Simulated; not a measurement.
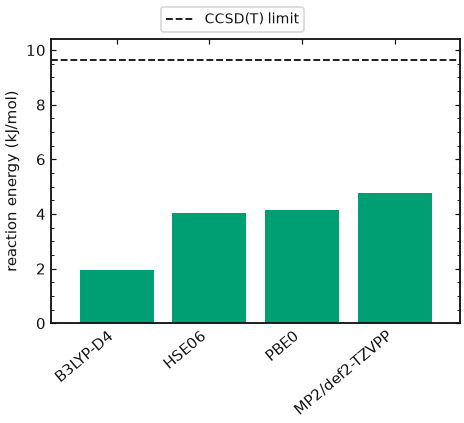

Electronic reaction energy of C₃H₈GeO (C[CH2][Ge][O]C) [singlet] + CH₅InS (C[S][InH2]) → C₂H₆GeOS (C[O][Ge][S]C) [singlet] + C₂H₇In (C[CH2][InH2]) (SMILES in brackets) at several levels (functionals in def2-TZVPP unless a basis is named), isolated molecules at PBE0-D4 triple-zeta geometries, minima by their frequencies, no zero-point or thermal terms. The line is frozen-core CCSD(T) at the basis limit (MP2 extrapolated from triple and quadruple zeta, plus CCSD(T) less MP2 in a smaller set). No dispersion term is added to HSE06 and PBE0. The distance of MP2/def2-TZVPP to the limit includes basis error. Core potentials past Kr.

Which level comes closest to the line (CCSD(T) limit), and which misses most?

Closest MP2/def2-TZVPP (4.8 kJ/mol), against 9.6 kJ/mol; farthest B3LYP-D4 (2.0 kJ/mol).

Give the values.

| level | kJ/mol | less CCSD(T) limit |
| --- | --- | --- |
| B3LYP-D4 | 2.0 | −7.7 |
| HSE06 | 4.0 | −5.6 |
| PBE0 | 4.1 | −5.5 |
| MP2/def2-TZVPP | 4.8 | −4.9 |
| CCSD(T) limit | 9.6 | 0.0 |

Note: no scalar relativity up to krypton; outer-core shells are correlated without core-valence functions, which makes the correlated values less sure; spin-orbit coupling is left out, and with In it can shift these values; one conformer of each flexible molecule.
